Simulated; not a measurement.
# C₄H₁₂B₄: what the fields show

Input

```
crystal:
  periodic: [false, false, false]
  atoms:
    - {symbol: C, position_ang: [-1.086852, -2.262911, -0.162833]}
    - {symbol: B, position_ang: [-1.420176, -1.034006, 0.696678]}
    - {symbol: B, position_ang: [0.593447, -0.682793, -1.156337]}
    - {symbol: B, position_ang: [-0.252745, 0.220658, 0.151380]}
    - {symbol: B, position_ang: [0.306956, -1.410219, 0.447227]}
    - {symbol: C, position_ang: [-0.044324, -2.079904, -1.124580]}
    - {symbol: H, position_ang: [-1.381912, -3.284950, 0.125639]}
    - {symbol: H, position_ang: [-2.068796, -0.984585, 1.714276]}
    - {symbol: H, position_ang: [1.623570, -0.346000, -1.688624]}
    - {symbol: C, position_ang: [0.130442, 1.613252, 0.819113]}
    - {symbol: C, position_ang: [0.844857, 2.602943, -0.112167]}
    - {symbol: H, position_ang: [0.779308, 1.387886, 1.693250]}
    - {symbol: H, position_ang: [-0.778307, 2.084987, 1.250769]}
    - {symbol: H, position_ang: [1.113353, 3.544154, 0.409277]}
    - {symbol: H, position_ang: [1.781078, 2.172145, -0.522458]}
    - {symbol: H, position_ang: [0.209252, 2.878608, -0.980075]}
    - {symbol: H, position_ang: [1.113069, -1.808151, 1.250002]}
    - {symbol: H, position_ang: [0.447404, -2.963998, -1.562046]}
    - {symbol: H, position_ang: [-1.617138, 0.057395, -0.018165]}
    - {symbol: H, position_ang: [-0.292477, 0.295519, -1.230338]}
basis:
  gaussian: {orbitals: def2-TZVP, initial_orbitals: start.molden}
hamiltonian: {xc: pbe0, dispersion: d4}
scf: {omitted_lower_state_checks: [starts]}
output: {orbitals: {seedname: orbitals}}
```

Run with:

```sh
dft run in.yaml --threads 2 --pin off --events-out ev --progress --plain --max-ram 32768MiB --backend cuda --devices 0, --max-vram 18GiB
```

Geometry: PBE-D4/def2-SVP.

The calculation used RKS PBE0-D4/def2-TZVP.

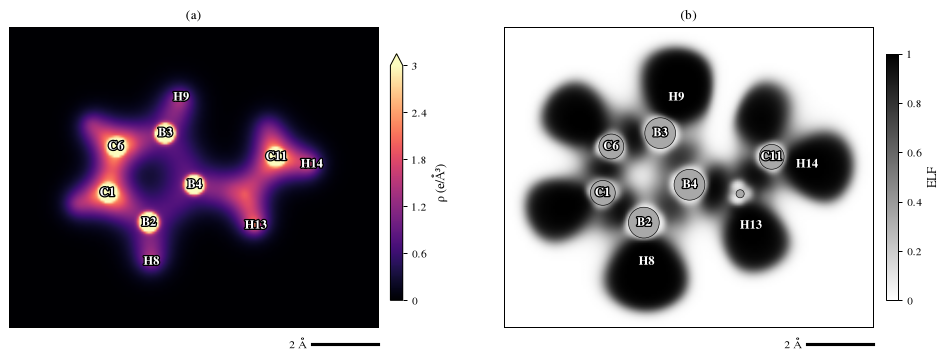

Figure 1. (a) electron density; (b) electron localisation function on the plane of atoms B2, C1 and C6. Grey discs cover the atomic cores in the ELF map.

Question: Read the bonding off the picture.

Answer:
- The section cuts through C, B and H sites.
- C–C (1.43 Å): the density is about 1.9 e/Å³ at the midpoint; the ELF peaks at about 0.95 between the atoms, as expected for localised, covalent bonding.
- C–B (1.54 Å): the density is about 1.4 e/Å³ at the midpoint; the ELF peaks at about 0.95 between the atoms; a covalent bond.
- C–H (1.11 Å): ρ is about 1.9 e/Å³ halfway; the ELF climbs to about 1 towards the hydrogen, as it does in any bond to H: an ordinary covalent bond to hydrogen.

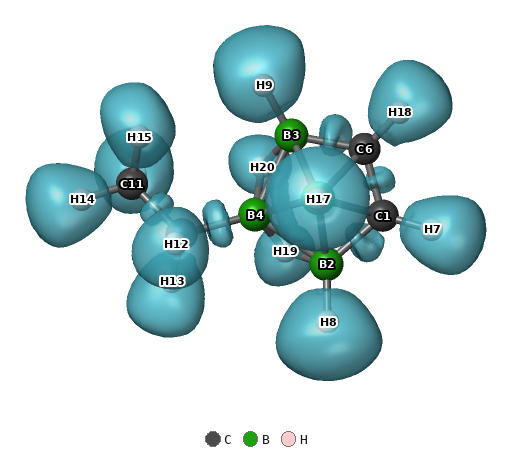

Figure 2. Isosurface of the ELF at 0.85 (cyan), seen across its widest extent. Core shells and regions of very low density are left out.

Question: Identify the bonds, lone pairs and shells in this picture.

Answer: The surface consists of one region between bonded B–B atoms (shared pairs), three regions between bonded B–C atoms (shared pairs), two regions between bonded C–C atoms (shared pairs) and twelve regions around hydrogen nuclei.

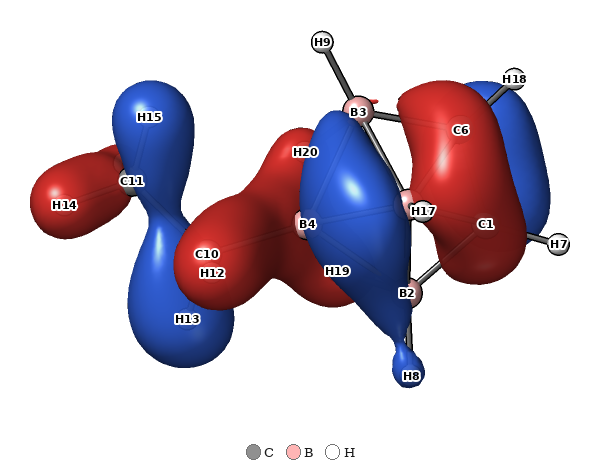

Figure 3. The HOMO−1 at ±0.1 Å⁻³ᐟ² (red and blue are the two phases), seen at a tilt.

Question: What is the character of this orbital?

Answer: It lies mainly on B5 (about 15 %), C10 (about 15 %), C6 (about 10 %), B4 (about 10 %), C1 (about 10 %) and C11 (about 5 %). Its energy is −8.94 eV.

The PBE0-D4/def2-TZVP single point behind this (20 atoms in its input) took 15 s on one NVIDIA H100 GPU, with 2 threads of AMD EPYC 7R13. The host and GPU were shared with other jobs. The program was a development build.
